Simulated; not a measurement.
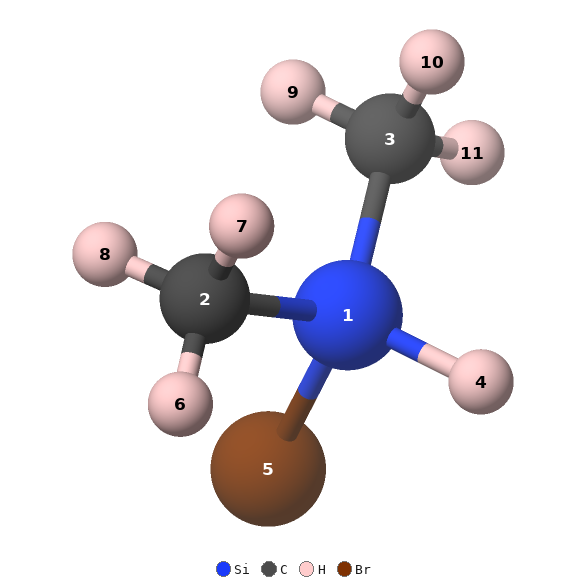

The geometry was computed by an optimisation with PBE0-D4/def2-TZVP.

Question: What is the geometry at C2?

Answer: C2 has 4 neighbours (Si1 at 1.86, H6 at 1.09, H7 at 1.09, H8 at 1.09 Å); the arrangement is tetrahedral.

Question: How are the neighbours of atom 1 arranged?

Answer: Si1 has 4 neighbours (C2 at 1.86, C3 at 1.86, H4 at 1.49, Br5 at 2.24 Å); the arrangement is tetrahedral.

The PBE0-D4/def2-TZVP relaxation behind this (11 atoms in its input) needed 7 s on 8 threads of Arm Neoverse V2. The host was shared, so the time is rough. The program was a development build.
